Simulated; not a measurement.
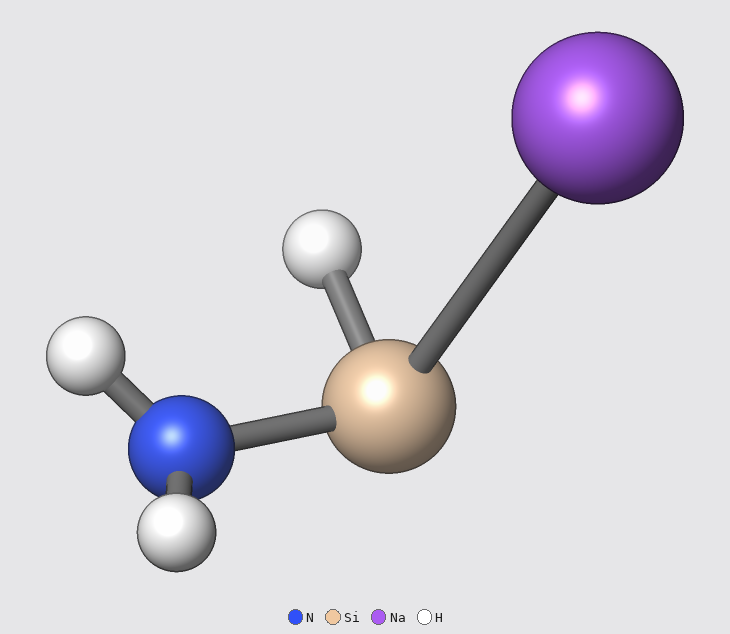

State: charge −1, singlet. The geometry was computed by an optimisation with PBE0-D4/def2-TZVPD. No frequency run is at hand to confirm it as a minimum. Level of theory: RHF-CCSD(T), frozen core/def2-TZVPPD.

### What is the T1 diagnostic?

0.038.

The CCSD(T)/def2-TZVPPD run behind this (6 atoms in its input) took 41 s of wall time on 2 threads of Intel Xeon Platinum 8259CL. The host was shared with other jobs. The program was a development build.
